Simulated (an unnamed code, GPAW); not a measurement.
# Ballistic transport through CO in line between two Pb chains, from relaxation to T(E)

Aim: the conductance of CO in line between two Pb chains after relaxation, and whether geometry, basis or functional moves it most.

Program: GPAW 26.7.0 and the unnamed code. Level of theory: unnamed-code plane waves; relaxation of the junction with the lead ends held, in the first sound run; inputs show where later runs differ. Results are calculated unless marked as measured.

## (1) Set-up

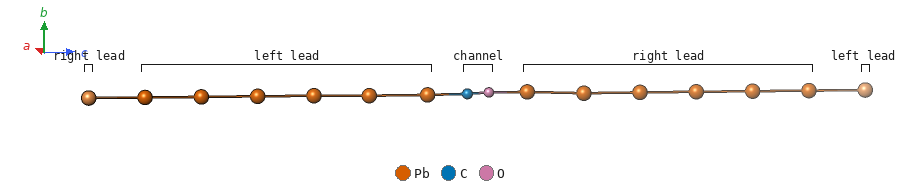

The starting structure, seen from the side, with the c axis across the page (lead orange, carbon blue, oxygen pink). Some periodic images of atoms are drawn too.

The cell holds 14 atoms: 12 Pb, 1 C and 1 O. Its edges and angles: a = 9.000 Å, b = 9.000 Å, c = 37.090 Å, α = 90.0°, β = 90.0°, γ = 90.0°. Regions: left lead, 6 atoms (6 Pb); channel, 2 atoms (1 C and 1 O); right lead, 6 atoms (6 Pb). Vacuum lies along a and b. The structure is stacked along c, and the current runs across the ab planes.

## (2) Relaxation

Transmission follows bond lengths closely, so the atoms between the held lead ends are relaxed first, from a slightly shaken start that lets symmetry break.

input.yaml reads:

```yaml
crystal:
  lattice:
    - [9.0, 0.0, 0.0]
    - [0.0, 9.0, 0.0]
    - [0.0, 0.0, 37.0903]
  atoms:
    - { symbol: Pb, position: [0.5, 0.5, 0.0390937792] }
    - { symbol: Pb, position: [0.5, 0.5, 0.1172813377] }
    - { symbol: Pb, position: [0.5, 0.5, 0.1954688962] }
    - { symbol: Pb, position: [0.5, 0.5, 0.2736564547] }
    - { symbol: Pb, position: [0.5023183992, 0.4967350861, 0.3505713162] }
    - { symbol: Pb, position: [0.4902500981, 0.4988225595, 0.4310406816] }
    - { symbol: C, position: [0.5001102421, 0.5017061468, 0.4866743366] }
    - { symbol: O, position: [0.4970595138, 0.5088409557, 0.5164124516] }
    - { symbol: Pb, position: [0.5012451769, 0.5091319361, 0.5698760168] }
    - { symbol: Pb, position: [0.5003809817, 0.4982937349, 0.6484265642] }
    - { symbol: Pb, position: [0.5, 0.5, 0.7263435453] }
    - { symbol: Pb, position: [0.5, 0.5, 0.8045311038] }
    - { symbol: Pb, position: [0.5, 0.5, 0.8827186623] }
    - { symbol: Pb, position: [0.5, 0.5, 0.9609062208] }
kpoints:
  mp_grid: { grid: [1, 1, 2] }
hamiltonian:
  xc: pbe
scf:
  occupations: { method: fermi_dirac, width: 0.1 }
relax:
  f_tol: 0.03
  max_steps: 80
  constraints: [{ sites: [0, 1, 2, 3, 10, 11, 12, 13] }]
```

Launch:

```sh
$ dft run input.yaml --threads 4 --pin off --max-ram 8192MiB --backend cpu --events-out ev --progress --plain --runs-dir out
```

Numbers of over 12 decimals in the logs are rounded to 6 here.

What it wrote:

```text
Engine: dft, x86_64-unknown-linux-gnu
Pseudopotentials: kind: paw
Pseudopotential: Pb, paw, valence charge 14, recommended cutoff 420 eV (normal), Pb.paw
Pseudopotential: C, paw, valence charge 4, recommended cutoff 420 eV (normal), C.paw
Pseudopotential: O, paw, valence charge 6, recommended cutoff 420 eV (normal), O.paw
Functional definition: PBE
  parameter kappa = 0.804
  parameter beta = 0.066725
  exchange = pbe_x(kappa = kappa, mu = beta*pi^2/3)
  correlation = pbe_c(beta = beta)
Crystal: 14 atoms, lattice volume = 3004.314 Å³
Basis set: ecut = 420 eV, 58711 PW (Γ), exchange–correlation on 128×128×500 points (8 copies of the dense FFT grid, shifted against one another)
Bands: 107, of which v1, the nominal top of the filled ones, is band 89 counted from 1 (88 counted from 0)
Symmetry: 1 space group operations
Space group: P1 (ITA 1), of the structure as read, at distance tolerance 1.4e-4 Å
k-points: 2
Non-local potential: Pb, projectors of the file, l = 0: 2, l = 1: 2, l = 2: 2, l = 3: 2
Non-local potential: C, projectors of the file, l = 0: 2, l = 1: 2, l = 2: 1
Non-local potential: O, projectors of the file, l = 0: 2, l = 1: 2, l = 2: 1
PAW form: soft (Blöchl's): semilocal exchange-correlation on the pseudo side does not see the compensation charge
PAW one-centre angular grid: Pb, 590 points (default); XC on 64 Gauss nodes
PAW one-centre angular grid: C, 110 points (default); XC on 64 Gauss nodes
PAW one-centre angular grid: O, 110 points (default); XC on 64 Gauss nodes
Initial density: superposition of atomic densities (neutral atoms: chi_scale 0, normalization atom), corrected by the library's trained network
Initial wavefunctions: pseudopotential atomic-orbital guess
Functional: x = pbe(κ = 0.804, μ = 0.219515), c = pbe(β = 0.066725)
SCF iter   1: F=—  HF=-143675.745032 eV  |F-HF|=—  |Δ(HF+E_count)|=         —  Δρ=5.29e-3  dr2=1.44e1  ethr=1.77e-3  ⟨swp⟩=8.0  Hψ=994  notcnv=0
preconditioner: auto → LDOS  [metal: Δε(μ)=0.152 eV  Ē_g=4.757 eV  σ=0.100 eV  W_gap=0.36  n_scr=280 (ndim 8)  ℏωp=4.4 eV  f_vac=0.714  D(μ)=16.44/eV (n_scr^D=50)  β→1.0]
SCF iter   2: F=—  HF=-143675.119161 eV  |F-HF|=—  |Δ(HF+E_count)|=   6.26e-1  Δρ=2.28e-3  dr2=5.74e-1  ethr=1.77e-3  ⟨swp⟩=4.0  Hψ=392  notcnv=0
SCF iter   3: F=—  HF=-143675.095763 eV  |F-HF|=—  |Δ(HF+E_count)|=   2.34e-2  Δρ=1.11e-3  dr2=1.17e-1  ethr=3.23e-4  ⟨swp⟩=3.0  Hψ=469  notcnv=0
SCF iter   4: F=—  HF=-143675.083506 eV  |F-HF|=—  |Δ(HF+E_count)|=   1.23e-2  Δρ=3.17e-4  dr2=8.21e-3  ethr=6.57e-5  ⟨swp⟩=2.0  Hψ=426  notcnv=0
SCF iter   5: F=—  HF=-143675.083692 eV  |F-HF|=—  |Δ(HF+E_count)|=   1.86e-4  Δρ=1.16e-4  dr2=8.67e-4  ethr=4.61e-6  ⟨swp⟩=2.0  Hψ=358  notcnv=0
SCF iter   6: F=—  HF=-143675.083741 eV  |F-HF|=—  |Δ(HF+E_count)|=   4.99e-5  Δρ=3.41e-5  dr2=7.33e-5  ethr=4.87e-7  ⟨swp⟩=2.0  Hψ=376  notcnv=0
SCF iter   7: F=-143675.083738 eV  HF=-143675.083744 eV  |F-HF|=5.54e-6  |Δ(HF+E_count)|=   2.35e-6  Δρ=1.06e-5  dr2=1.08e-5  ethr=1.26e-8  ⟨swp⟩=6.0  Hψ=852  notcnv=0
SCF 1 converged in 7 iterations: F = -143675.083738 eV  dr2 = 1.08e-5
  greatest PAW one-centre occupation: 0.981 electrons in one spin orbital (limit 2), on the Pb atom at site 8 (counted from 0), in its partial waves of l = 2
relax step   1: F+E_penalty+E_count = -143675.08373831 eV  Δ(F+E_penalty+E_count) = +0.000e0 eV  max|allowed force component| = 9.821e0 eV/Å  Δτ_max = 0.0000 Å  (7 SCF iters, dr2 threshold 2.25e-5 eV, accepted)
Initial density: handed on by an earlier stage of this run
Initial wavefunctions: those handed on with the density
iter 1 solved again at ethr=3.17e-4 eV; its pass at ethr=3.10e-3 eV (dr2=5.65e-1 eV) is discarded
SCF iter   1: F=—  HF=-143676.486769 eV  |F-HF|=—  |Δ(HF+E_count)|=         —  Δρ=3.80e-3  dr2=5.70e-1  ethr=3.17e-4  ⟨swp⟩=1.0  Hψ=981  notcnv=0
preconditioner: auto → LDOS  [metal: Δε(μ)=0.176 eV  Ē_g=4.483 eV  σ=0.100 eV  W_gap=0.41  n_scr=280 (ndim 8)  ℏωp=4.3 eV  f_vac=0.710  D(μ)=16.18/eV (n_scr^D=46)  β→1.0]
SCF iter   2: F=—  HF=-143676.389915 eV  |F-HF|=—  |Δ(HF+E_count)|=   9.69e-2  Δρ=1.51e-3  dr2=7.99e-2  ethr=3.17e-4  ⟨swp⟩=3.0  Hψ=430  notcnv=0
SCF iter   3: F=—  HF=-143676.383049 eV  |F-HF|=—  |Δ(HF+E_count)|=   6.87e-3  Δρ=5.20e-4  dr2=1.23e-2  ethr=4.49e-5  ⟨swp⟩=2.0  Hψ=462  notcnv=0
SCF iter   4: F=—  HF=-143676.380535 eV  |F-HF|=—  |Δ(HF+E_count)|=   2.51e-3  Δρ=1.83e-4  dr2=1.90e-3  ethr=6.92e-6  ⟨swp⟩=2.0  Hψ=390  notcnv=0
SCF iter   5: F=—  HF=-143676.380640 eV  |F-HF|=—  |Δ(HF+E_count)|=   1.04e-4  Δρ=5.87e-5  dr2=1.89e-4  ethr=1.07e-6  ⟨swp⟩=2.0  Hψ=379  notcnv=0
SCF iter   6: F=-143676.380658 eV  HF=-143676.380668 eV  |F-HF|=9.46e-6  |Δ(HF+E_count)|=   2.84e-5  Δρ=1.84e-5  dr2=2.07e-5  ethr=5.62e-8  ⟨swp⟩=4.0  Hψ=885  notcnv=0
SCF 2 converged in 6 iterations: F = -143676.380658 eV  dr2 = 2.07e-5
  greatest PAW one-centre occupation: 0.982 electrons in one spin orbital (limit 2), on the Pb atom at site 8 (counted from 0), in its partial waves of l = 2
relax step   2: F+E_penalty+E_count = -143676.38065849 eV  Δ(F+E_penalty+E_count) = -1.297e0 eV  max|allowed force component| = 1.939e0 eV/Å  Δτ_max = 0.1972 Å  (6 SCF iters, dr2 threshold 1.00e-4 eV, accepted)
iter 1 solved again at ethr=3.76e-4 eV; its pass at ethr=3.10e-3 eV (dr2=6.70e-1 eV) is discarded
SCF iter   1: F=—  HF=-143676.756937 eV  |F-HF|=—  |Δ(HF+E_count)|=         —  Δρ=2.80e-3  dr2=6.59e-1  ethr=3.76e-4  ⟨swp⟩=2.0  Hψ=980  notcnv=0
preconditioner: auto → LDOS  [metal: Δε(μ)=0.123 eV  Ē_g=4.490 eV  σ=0.100 eV  W_gap=0.30  n_scr=280 (ndim 8)  ℏωp=4.3 eV  f_vac=0.711  D(μ)=15.58/eV (n_scr^D=38)  β→1.0]
SCF iter   2: F=—  HF=-143676.708470 eV  |F-HF|=—  |Δ(HF+E_count)|=   4.85e-2  Δρ=9.63e-4  dr2=5.77e-2  ethr=3.70e-4  ⟨swp⟩=4.0  Hψ=420  notcnv=0
SCF iter   3: F=—  HF=-143676.705681 eV  |F-HF|=—  |Δ(HF+E_count)|=   2.79e-3  Δρ=4.52e-4  dr2=1.49e-2  ethr=3.24e-5  ⟨swp⟩=2.0  Hψ=428  notcnv=0
SCF iter   4: F=—  HF=-143676.704207 eV  |F-HF|=—  |Δ(HF+E_count)|=   1.47e-3  Δρ=1.98e-4  dr2=2.56e-3  ethr=8.39e-6  ⟨swp⟩=2.0  Hψ=366  notcnv=0
SCF iter   5: F=—  HF=-143676.704091 eV  |F-HF|=—  |Δ(HF+E_count)|=   1.15e-4  Δρ=6.52e-5  dr2=3.07e-4  ethr=1.44e-6  ⟨swp⟩=2.0  Hψ=226  notcnv=0
SCF iter   6: F=-143676.704095 eV  HF=-143676.704104 eV  |F-HF|=8.66e-6  |Δ(HF+E_count)|=   1.27e-5  Δρ=1.76e-5  dr2=1.79e-5  ethr=5.62e-8  ⟨swp⟩=4.0  Hψ=879  notcnv=0
SCF 3 converged in 6 iterations: F = -143676.704095 eV  dr2 = 1.79e-5
relax step   3: F+E_penalty+E_count = -143676.70409514 eV  Δ(F+E_penalty+E_count) = -3.234e-1 eV  max|allowed force component| = 1.835e0 eV/Å  Δτ_max = 0.1943 Å  (6 SCF iters, dr2 threshold 1.00e-4 eV, accepted)
[...]
relax step  21: F+E_penalty+E_count = -143679.52501550 eV  Δ(F+E_penalty+E_count) = -1.192e-1 eV  max|allowed force component| = 4.735e-1 eV/Å  Δτ_max = 0.1951 Å  (5 SCF iters, dr2 threshold 1.00e-4 eV, accepted)
relax step  22: F+E_penalty+E_count = -143679.65029350 eV  Δ(F+E_penalty+E_count) = -1.253e-1 eV  max|allowed force component| = 5.085e-1 eV/Å  Δτ_max = 0.1948 Å  (5 SCF iters, dr2 threshold 1.00e-4 eV, accepted)
relax step  23: F+E_penalty+E_count = -143679.78160988 eV  Δ(F+E_penalty+E_count) = -1.313e-1 eV  max|allowed force component| = 4.929e-1 eV/Å  Δτ_max = 0.1949 Å  (6 SCF iters, dr2 threshold 1.00e-4 eV, accepted)
relax step  24: F+E_penalty+E_count = -143679.89243572 eV  Δ(F+E_penalty+E_count) = -1.108e-1 eV  max|allowed force component| = 3.207e-1 eV/Å  Δτ_max = 0.1950 Å  (6 SCF iters, dr2 threshold 1.00e-4 eV, accepted)
relax step  25: F+E_penalty+E_count = -143679.95005053 eV  Δ(F+E_penalty+E_count) = -5.761e-2 eV  max|allowed force component| = 4.176e-1 eV/Å  Δτ_max = 0.1950 Å  (6 SCF iters, dr2 threshold 4.35e-5 eV, accepted)
relax step  26: F+E_penalty+E_count = -143680.02877984 eV  Δ(F+E_penalty+E_count) = -7.873e-2 eV  max|allowed force component| = 2.603e-1 eV/Å  Δτ_max = 0.1948 Å  (6 SCF iters, dr2 threshold 7.38e-5 eV, accepted)
relax step  27: F+E_penalty+E_count = -143680.10368855 eV  Δ(F+E_penalty+E_count) = -7.491e-2 eV  max|allowed force component| = 1.643e-1 eV/Å  Δτ_max = 0.1949 Å  (6 SCF iters, dr2 threshold 2.63e-5 eV, accepted)
relax step  28: F+E_penalty+E_count = -143680.16909427 eV  Δ(F+E_penalty+E_count) = -6.541e-2 eV  max|allowed force component| = 1.326e-1 eV/Å  Δτ_max = 0.1949 Å  (6 SCF iters, dr2 threshold 1.05e-5 eV, accepted)
relax step  29: F+E_penalty+E_count = -143680.23659384 eV  Δ(F+E_penalty+E_count) = -6.750e-2 eV  max|allowed force component| = 4.067e-1 eV/Å  Δτ_max = 0.1949 Å  (6 SCF iters, dr2 threshold 7.00e-6 eV, accepted)
relax step  30: F+E_penalty+E_count = -143680.29090361 eV  Δ(F+E_penalty+E_count) = -5.431e-2 eV  max|allowed force component| = 5.380e-1 eV/Å  Δτ_max = 0.1951 Å  (5 SCF iters, dr2 threshold 1.00e-4 eV, accepted)
relax step  31: F+E_penalty+E_count = -143680.35740268 eV  Δ(F+E_penalty+E_count) = -6.650e-2 eV  max|allowed force component| = 3.183e-1 eV/Å  Δτ_max = 0.2000 Å  (5 SCF iters, dr2 threshold 1.00e-4 eV, accepted)
relax step  32: F+E_penalty+E_count = -143680.34976177 eV  Δ(F+E_penalty+E_count) = +7.641e-3 eV  max|allowed force component| = 2.048e0 eV/Å  Δτ_max = 0.1947 Å  (6 SCF iters, dr2 threshold 3.55e-5 eV, rejected (line search))
relax step  33: F+E_penalty+E_count = -143680.38033295 eV  Δ(F+E_penalty+E_count) = -2.293e-2 eV  max|allowed force component| = 1.422e-1 eV/Å  Δτ_max = 0.0974 Å  (8 SCF iters, accepted)
relax step  34: F+E_penalty+E_count = -143680.38732116 eV  Δ(F+E_penalty+E_count) = -6.988e-3 eV  max|allowed force component| = 3.628e-2 eV/Å  Δτ_max = 0.0466 Å  (6 SCF iters, dr2 threshold 4.03e-6 eV, accepted)
relax step  35: F+E_penalty+E_count = -143680.38774553 eV  Δ(F+E_penalty+E_count) = -4.244e-4 eV  max|allowed force component| = 4.046e-3 eV/Å  Δτ_max = 0.0379 Å  (7 SCF iters, accepted)
relax step  36: F+E_penalty+E_count = -143680.38798105 eV  Δ(F+E_penalty+E_count) = -2.355e-4 eV  max|allowed force component| = 2.707e-2 eV/Å  Δτ_max = 0.0642 Å  (8 SCF iters, accepted)
relax step  37: F+E_penalty+E_count = -143680.38742475 eV  Δ(F+E_penalty+E_count) = +5.563e-4 eV  max|allowed force component| = 4.621e-2 eV/Å  Δτ_max = 0.1160 Å  (8 SCF iters, rejected (line search))
relax step  38: F+E_penalty+E_count = -143680.38820987 eV  Δ(F+E_penalty+E_count) = -2.288e-4 eV  max|allowed force component| = 2.925e-2 eV/Å  Δτ_max = 0.0572 Å  (8 SCF iters, accepted)
SCF iter   1: F=—  HF=-143680.389520 eV  |F-HF|=—  |Δ(HF+E_count)|=         —  Δρ=5.06e-4  dr2=5.15e-3  ethr=2.95e-5  ⟨swp⟩=4.0  Hψ=534  notcnv=0
preconditioner: auto → LDOS  [insulator: Δε(μ)=0.359 eV  Ē_g=5.083 eV  σ=0.100 eV  W_gap=0.71  n_scr=280 (ndim 8)  ℏωp=4.5 eV  f_vac=0.711  D(μ)=11.42/eV (n_scr^D=28)  ε∞_Penn≈1.8  β→1.0]
SCF iter   2: F=—  HF=-143680.388757 eV  |F-HF|=—  |Δ(HF+E_count)|=   7.63e-4  Δρ=2.59e-4  dr2=2.15e-3  ethr=2.89e-6  ⟨swp⟩=3.0  Hψ=428  notcnv=0
SCF iter   3: F=—  HF=-143680.388207 eV  |F-HF|=—  |Δ(HF+E_count)|=   5.50e-4  Δρ=4.17e-5  dr2=1.15e-4  ethr=1.21e-6  ⟨swp⟩=2.0  Hψ=392  notcnv=0
SCF iter   4: F=—  HF=-143680.388216 eV  |F-HF|=—  |Δ(HF+E_count)|=   8.49e-6  Δρ=1.80e-5  dr2=1.48e-5  ethr=6.48e-8  ⟨swp⟩=2.0  Hψ=334  notcnv=0
SCF iter   5: F=—  HF=-143680.388380 eV  |F-HF|=—  |Δ(HF+E_count)|=   1.64e-4  Δρ=6.28e-6  dr2=2.61e-6  ethr=8.30e-9  ⟨swp⟩=2.0  Hψ=338  notcnv=0
SCF iter   6: F=—  HF=-143680.388381 eV  |F-HF|=—  |Δ(HF+E_count)|=   6.57e-7  Δρ=2.95e-6  dr2=7.86e-7  ethr=1.47e-9  ⟨swp⟩=2.0  Hψ=390  notcnv=0
SCF iter   7: F=-143680.388381 eV  HF=-143680.388381 eV  |F-HF|=7.80e-9  |Δ(HF+E_count)|=   1.33e-8  Δρ=9.18e-7  dr2=3.44e-8  ethr=5.62e-11  ⟨swp⟩=4.0  Hψ=994  notcnv=0
SCF 39 converged in 7 iterations: F = -143680.388381 eV  dr2 = 3.44e-8
relax step  39: F+E_penalty+E_count = -143680.38838091 eV  Δ(F+E_penalty+E_count) = -1.710e-4 eV  max|allowed force component| = 2.533e-2 eV/Å  Δτ_max = 0.0479 Å  (7 SCF iters, accepted)
SCF converged after 7 iterations
Free energy (F): -143680.388381 eV
Harris-Foulkes:  -143680.388381 eV  (|F-HF|=7.80e-9)
Internal energy: -143679.981465 eV  (E = F + TS)
E sigma→0 (E₀):  -143680.184923 eV
Entropy (-TS):   -0.406916 eV (-29.065 meV/atom)
Fermi energy:    -2.201271 eV
--- Per-component energies (eV) ---
  E_band       = -2742.307947
  E_kinetic    = 3714.277880
  E_local      = -39016.341919  (includes V_loc(G=0)·N_el)
  E_nonlocal   = 4271.145742
  E_hartree    = 17035.113895
  E_xc         = -2747.611659
  E_vxc        = -1711.108107  (∫ρ·V_xc dr)
  E_paw        = -125130.323700  (= ΣΔE_a)
  E_vpaw       = -4070.513778  (= ΣTr[D̂ρ^β])
  E_aug_tail   = 0.003020  (compensation charges beyond the density's cutoff)
  E_ewald      = -1806.244724
  E_smearing   = -0.406916  (= −TS)
  E_closure    = -0.000000  (closes the sum)
  Σ components = -143680.388381   (vs F -143680.388381, Δ=0.00e0)
--- Forces (eV/Å), atoms counted from 1 ---
  atom   1  Pb     0.00024980    -0.00028725     0.07106661
  atom   2  Pb    -0.00019390    -0.00018454    -0.01348340
  atom   3  Pb     0.00015122    -0.00043835    -0.73755072
  atom   4  Pb    -0.00098296     0.00044585     0.66819682
  atom   5  Pb    -0.00692356     0.00454093     0.00142813
  atom   6  Pb     0.00956808     0.00394166     0.00171441
  atom   7  C     -0.00223103    -0.01920196     0.02040171
  atom   8  O      0.00056670     0.01087183    -0.02532552
  atom   9  Pb     0.00019822    -0.00485587     0.00250415
  atom  10  Pb    -0.00070266     0.00961462     0.00995742
  atom  11  Pb     0.00044969    -0.00288742     0.09486647
  atom  12  Pb     0.00008599    -0.00183096    -0.26683266
  atom  13  Pb     0.00045176     0.00036606     0.11869697
  atom  14  Pb    -0.00066806    -0.00026959     0.05436562
  max |Σ_I F_I| component: 1.75e-4 eV/Å
--- Relaxed structure (39 steps of the walk, 37 accepted, 0 SCFs on fresh bases) ---
  F+E_penalty+E_count = -143680.38838091 eV   max|allowed force component| = 2.533e-2 eV/Å
  atoms:
    - { symbol: Pb, position: [0.5, 0.5, 0.0390937792] }
    - { symbol: Pb, position: [0.5, 0.5, 0.1172813377] }
    - { symbol: Pb, position: [0.5, 0.5, 0.1954688962] }
    - { symbol: Pb, position: [0.5, 0.5, 0.2736564547] }
    - { symbol: Pb, position: [0.679029, 0.497127, 0.341427] }
    - { symbol: Pb, position: [0.320353, 0.497301, 0.341342] }
    - { symbol: C, position: [0.499570, 0.495640, 0.391847] }
    - { symbol: O, position: [0.499396, 0.493221, 0.423381] }
    - { symbol: Pb, position: [0.503078, 0.672857, 0.658356] }
    - { symbol: Pb, position: [0.503250, 0.322906, 0.658789] }
    - { symbol: Pb, position: [0.5, 0.5, 0.7263435453] }
    - { symbol: Pb, position: [0.5, 0.5, 0.8045311038] }
    - { symbol: Pb, position: [0.5, 0.5, 0.8827186623] }
    - { symbol: Pb, position: [0.5, 0.5, 0.9609062208] }
```

Run time: 4 min. Hardware: 4 threads of Intel Xeon Platinum 8375C at 2.90GHz (Ice Lake), shared host; peak memory 3.7 GiB.

The steps of the relaxation (22 of 39):

```
step  energy less that of the first step (eV)  largest force component (eV/Å)
   1                                   0.0000                          9.8209
   3                                  -1.6204                          1.8348
   5                                  -2.1022                          1.2279
   6                                  -2.3688                          1.0611
   8                                  -2.8471                          0.4071
  10                                  -3.2227                          0.3615
  12                                  -3.4696                          1.7703
  14                                  -3.7024                          0.2073
  15                                  -3.8056                          0.2412
  17                                  -3.9945                          0.2956
  19                                  -4.2112                          0.4382
  21                                  -4.4413                          0.4735
  23                                  -4.6979                          0.4929
  25                                  -4.8663                          0.4176
  26                                  -4.9450                          0.2603
  28                                  -5.0854                          0.1326
  30                                  -5.2072                          0.5380
  32                                  -5.2660                          2.0478
  34                                  -5.3036                          0.0363
  35                                  -5.3040                          0.0040
  37                                  -5.3037                          0.0462
  39                                  -5.3046                          0.0253
```

Relaxation steps 32, 37 were tried and not accepted.

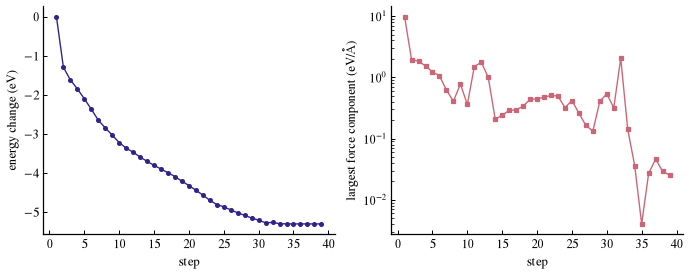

Energy and largest force along the relaxation.

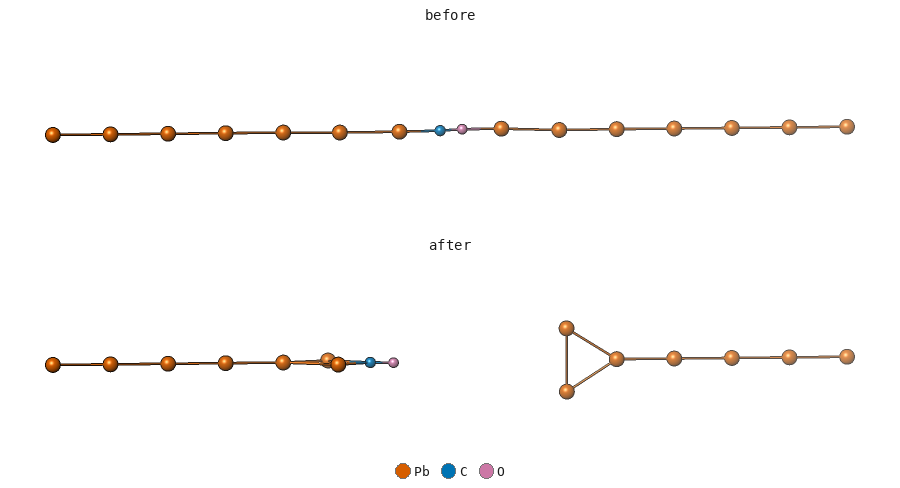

Before and after, at one scale.

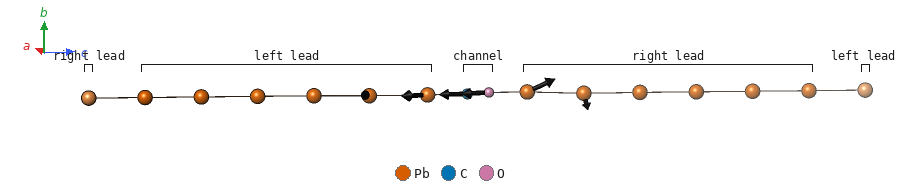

Displacements in the relaxation, scaled; the longest in the cell stands for 3.66 Å. Some periodic images of atoms are drawn too.

The atoms that moved most (Å):

```
atom      dx      dy      dz  length
 Pb6  -1.529  -0.014  -3.327   3.662
 Pb9   0.016   1.474   3.282   3.597
  C7  -0.005  -0.055  -3.517   3.518
  O8   0.021  -0.141  -3.451   3.454
 Pb5   1.590   0.004  -0.339   1.626
Pb10   0.026  -1.578   0.384   1.625
```

Numbers from this step:

| Item | Value |
| --- | --- |
| free energy | -143680.3884 eV |
| smearing term TS | 0.4069 eV |
| symmetry operations | 1 |

The relaxation lowered the energy of the cell by 5.30 eV.

(Part 1 of 3 ends here.)

[Logs are printed without paths, hosts, clocks, repeated set-up lines and the standing remarks that a program may print on its own settings, such as how far it seeks lower states.]

[Hosts, paths, dates, database ids (printed as entryN), source tags and the programs' standing remarks are cut or masked in the printed files.]
